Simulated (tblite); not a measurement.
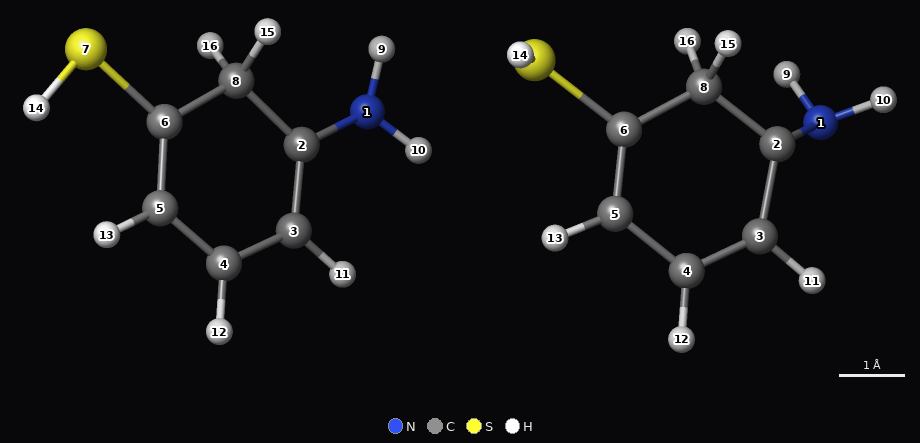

Two geometries of C6H8NS (multiplicity 2), drawn at one scale. One is the start of a relaxation, the other its converged end. The picture is a ball-and-stick view, seen at a tilt.

All numbers below come from tblite 0.8.0, GFN2-xTB geometry optimisation, gas phase. 

Which one is relaxed?

The left one is the relaxed one. After 79 geometry steps the energy has fallen by 151.8 kJ/mol. The largest move after the best rigid fit is that of H9, 1.21 Å. Largest moves by element: H 1.21 Å, S 0.41 Å, C 0.41 Å, N 0.23 Å. Near-neighbour distances that change, for instance: C2–C3 1.467 → 1.364 Å, C3–C4 1.314 → 1.402 Å, S7–H14 1.401 → 1.331 Å, C4–C5 1.462 → 1.397 Å. Among the angles between lasting bonds that change: C6–S7–H14 112.0° → 96.2°, N1–C2–C3 114.6° → 122.4°, H9–N1–H10 107.4° → 114.8°. Groups turn about C6–S7 by about 75°.

Time and hardware: the GFN2-xTB geometry optimisation behind this (16 atoms in its input) took 0.46 s of wall time on one thread of Arm Neoverse V2, with a peak memory of 0.18 GiB. The host was shared, so the time is rough.
